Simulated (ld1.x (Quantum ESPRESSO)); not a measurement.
## Pseudopotential generation, with input and output: B

System: boron (B, Z = 5), core [He], reference valence 2s1 2p2, valence charge 3.
Method: PAW potential, PBE, non-relativistic, made with ld1.x (Quantum ESPRESSO) 7.5.

**Input**
```
 &input
   title='B', zed=5., rel=0, dft='PBE', iswitch=3,
   config='[He] 2s1 2p2 3d-2',
   nld=3, rlderiv=2.20, eminld=-3.0, emaxld=5.0, deld=0.02
 /
 &inputp
   pseudotype=3, lpaw=.true., tm=.true., lloc=-2, rcloc=1.40,
   nlcc=.true., new_core_ps=.true., rcore=1.05,
   which_augfun='PSQ', rmatch_augfun_nc=.true.,
   file_pseudopw='B.UPF', file_wfcaegen='ae.wfc', file_wfcncgen='nc.wfc', file_beta='beta', file_chi='chi', file_wfcusgen='us.wfc'
 /
6
2S  1  0   1.00   0.00  0.75  1.05  0.0
2S  1  0   0.00   4.10  0.75  1.05  0.0
2P  2  1   2.00   0.00  1.80  1.95  0.0
2P  2  1   0.00   3.30  1.80  1.95  0.0
3D  3  2  -2.00   0.35  1.55  2.00  0.0
3D  3  2  -2.00   0.85  1.55  2.00  0.0
 &test
   configts(1)='2s1 2p2'
 /
```

Command:
```bash
ld1.x < B.in > B.out
```

**Log**
```
     Program LD1 v.7.5
     --------------------------- All-electron run ----------------------------

     B

     atomic number is  5.00
     dft =PBE   lsd =0 sic =0 latt =0  beta=0.20 tr2=1.0E-14
     Exchange-correlation= PBE
                           (   1   4   3   4   0   0   0)
     mesh =1059 r(mesh) = 101.04461 a.u. xmin = -7.00 dx = 0.01250
     1 Ry =  13.60569312 eV

     n l     nl                  e(Ry)          e(Ha)          e(eV)
     1 0     1S 1( 2.00)       -13.3535        -6.6768      -181.6840
     2 0     2S 1( 1.00)        -0.7287        -0.3644        -9.9150
     2 1     2P 1( 2.00)        -0.2983        -0.1492        -4.0589

     final scf error:  4.7E-15 reached in  23 iterations

     Etot =     -48.761922 Ry,     -24.380961 Ha,    -663.439745 eV

     Ekin =      48.568015 Ry,      24.284007 Ha,     660.801502 eV
     Encl =    -112.651698 Ry,     -56.325849 Ha,   -1532.704429 eV
     Eh   =      22.817842 Ry,      11.408921 Ha,     310.452559 eV
     Exc  =      -7.496081 Ry,      -3.748041 Ha,    -101.989378 eV

     normalization and overlap integrals

     s(1S/1S) =  1.000000  <r> =   0.3292  <r2> =    0.1473  r(max) =   0.2103
     s(2S/2S) =  1.000000  <r> =   1.9391  <r2> =    4.5319  r(max) =   1.5152
     s(2P/2P) =  1.000000  <r> =   2.2491  <r2> =    6.5416  r(max) =   1.5536

     ------------------------ End of All-electron run ------------------------

     --------------------- Generating PAW atomic setup --------------------

      Generating local potential from pseudized AE potential:
      Matching radius rcloc =   1.4000
      Enforcing V''(0)=0 (lloc=-2)

      Local pseudo, rcloc= 1.406 Estimated cut-off energy=    14.76 Ry

      Computing core charge for nlcc:

       r > 1.05 : true rho core
      Core charge pseudized with two Bessel functions
      Integrated core pseudo-charge :   0.30
      Wfc-us  2S rcutus= 1.041  Estimated cut-off energy=   110.20 Ry
      Wfc-us  2S rcutus= 1.041  Estimated cut-off energy=    44.43 Ry
      Wfc-us  2P rcutus= 1.946  Estimated cut-off energy=    20.15 Ry
      Wfc-us  2P rcutus= 1.946  Estimated cut-off energy=    42.89 Ry
      Wfc-us  3D rcutus= 1.995  Estimated cut-off energy=    25.93 Ry
      Wfc-us  3D rcutus= 1.995  Estimated cut-off energy=    26.43 Ry

     Required augmentation: PSQ   radius:    2.000000

     Q pseudized with Bessel functions
     Expected ecutrho=     533.2884 due to l1=  0   l2=  2

     Estimated PAW energy =  -10.538269 Ryd

     The PAW screened D coefficients
    -8.16442    -0.64356     0.00000     0.00000     0.00000     0.00000
    -0.64356     0.78124     0.00000     0.00000     0.00000     0.00000
     0.00000     0.00000    -0.21721    -0.22476     0.00000     0.00000
     0.00000     0.00000    -0.22476    -1.66651     0.00000     0.00000
     0.00000     0.00000     0.00000     0.00000    -0.01142    -0.01309
     0.00000     0.00000     0.00000     0.00000    -0.01309    -0.01451

     The PAW descreened D coefficients (US)
    -9.49776     0.09694     0.00000     0.00000     0.00000     0.00000
     0.09694     0.93663     0.00000     0.00000     0.00000     0.00000
     0.00000     0.00000     0.01191    -0.30237     0.00000     0.00000
     0.00000     0.00000    -0.30237    -2.34800     0.00000     0.00000
     0.00000     0.00000     0.00000     0.00000    -0.01733    -0.01819
     0.00000     0.00000     0.00000     0.00000    -0.01819    -0.01865

     ------------------- End of pseudopotential generation -------------------

     --------------------------- All-electron run ----------------------------

     B

     atomic number is  5.00
     dft = SLA  PW   PBX  PBC   lsd =0 sic =0 latt =0  beta=0.20 tr2=1.0E-14
     Exchange-correlation=  SLA  PW   PBX  PBC
                           (   1   4   3   4   0   0   0)
     mesh =1059 r(mesh) = 101.04461 a.u. xmin = -7.00 dx = 0.01250
     1 Ry =  13.60569312 eV

     n l     nl                  e(Ry)          e(Ha)          e(eV)
     1 0     1S 1( 2.00)       -13.3535        -6.6768      -181.6840
     2 0     2S 1( 1.00)        -0.7287        -0.3644        -9.9150
     2 1     2P 1( 2.00)        -0.2983        -0.1492        -4.0589

     final scf error:  4.7E-15 reached in  23 iterations

     Etot =     -48.761922 Ry,     -24.380961 Ha,    -663.439745 eV

     Ekin =      48.568015 Ry,      24.284007 Ha,     660.801502 eV
     Encl =    -112.651698 Ry,     -56.325849 Ha,   -1532.704429 eV
     Eh   =      22.817842 Ry,      11.408921 Ha,     310.452559 eV
     Exc  =      -7.496081 Ry,      -3.748041 Ha,    -101.989378 eV

     normalization and overlap integrals

     s(1S/1S) =  1.000000  <r> =   0.3292  <r2> =    0.1473  r(max) =   0.2103
     s(2S/2S) =  1.000000  <r> =   1.9391  <r2> =    4.5319  r(max) =   1.5152
     s(2P/2P) =  1.000000  <r> =   2.2491  <r2> =    6.5416  r(max) =   1.5536

     ------------------------ End of All-electron run ------------------------

     Computing logarithmic derivative in   2.19094

       Warning: n=1, l=0 expected 0 nodes, found 1
       Setting wfc to zero for this iteration
       (This warning will only be printed once per wavefunction)

       Zero norm: self consistency problem; state:  1 (l=  0, j=0.0)
       Zero norm: self consistency problem; state:  1 (l=  0, j=0.0)
       Zero norm: self consistency problem; state:  1 (l=  0, j=0.0)

       Warning: n=2, l=1 expected 0 nodes, found 1
       Setting wfc to zero for this iteration
       (This warning will only be printed once per wavefunction)

       Zero norm: self consistency problem; state:  2 (l=  1, j=0.0)
       Zero norm: self consistency problem; state:  1 (l=  0, j=0.0)
       Zero norm: self consistency problem; state:  2 (l=  1, j=0.0)
       Zero norm: self consistency problem; state:  1 (l=  0, j=0.0)
       Zero norm: self consistency problem; state:  2 (l=  1, j=0.0)
       Zero norm: self consistency problem; state:  1 (l=  0, j=0.0)
       Zero norm: self consistency problem; state:  2 (l=  1, j=0.0)

 %%%%%%%%%%%%%%%%%%%%%%%%%%%%%%%%%%%%%%%%%%%%%%%%%%%%%%%%%%%%%%%%%%%%%%%%%%%%%%
     Error in routine run_pseudo (1):
     Errors in PS-KS equation
 %%%%%%%%%%%%%%%%%%%%%%%%%%%%%%%%%%%%%%%%%%%%%%%%%%%%%%%%%%%%%%%%%%%%%%%%%%%%%%

     stopping ...
```

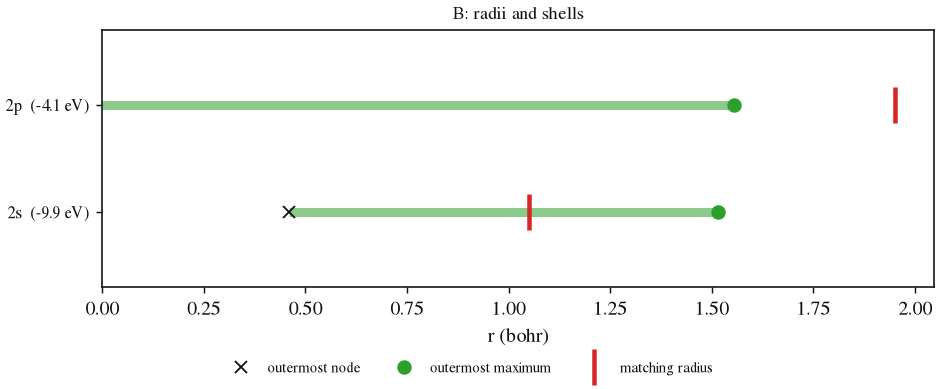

*Outer shells of the all-electron reference atom: each bar runs from the outermost node (or the nucleus) to the outermost maximum of u(r); the tick is the radius chosen for the pseudo-wave. Shells without a tick have no pseudo-wave of their own. Levels, nodes and maxima are from ld1.x, non-relativistic.*

- Radii against the shells: 2s: 1.05 bohr, between node and maximum; 2p: 1.95 bohr, outside the maximum.

**Outcome**

| quantity | value |
| --- | --- |
| outcome | ended with an error |
| hardware | 1 CPU thread, shared host |
| wall time | 0.56 s |

**What went wrong**

The generator stopped with the message “run_pseudo: Errors in PS-KS equation”. In words: the pseudo-atom solver did not find the valence states with the expected number of nodes, which is the usual sign of a ghost state.
